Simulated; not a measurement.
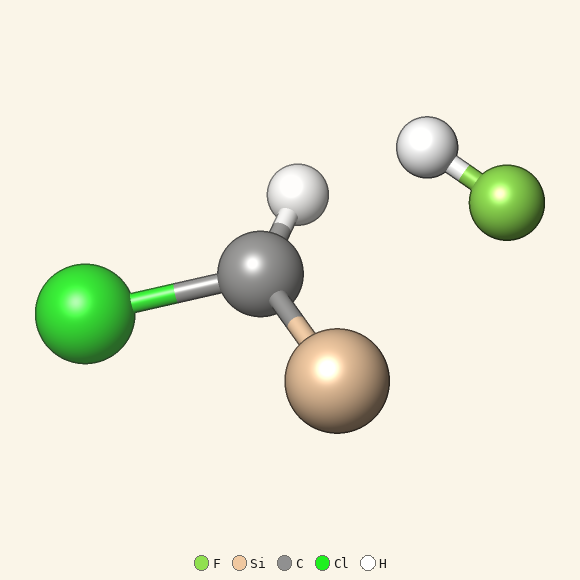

The geometry was computed by an optimisation with PBE0-D4/def2-TZVP. No frequency run is at hand to confirm it as a minimum. Level of theory: RKS PBE0-D4/def2-TZVPP.

What does the calculation give?

The species is CH₂ClFSi.
- HOMO energy (Kohn–Sham orbital): −6.34 eV
- LUMO energy (Kohn–Sham orbital): −2.21 eV
- HOMO–LUMO gap: 4.13 eV

The PBE0-D4/def2-TZVPP run behind this (6 atoms in its input) took 2 s (wall time) on 2 threads of Arm Neoverse V2. The host was shared, and the program was a development build.
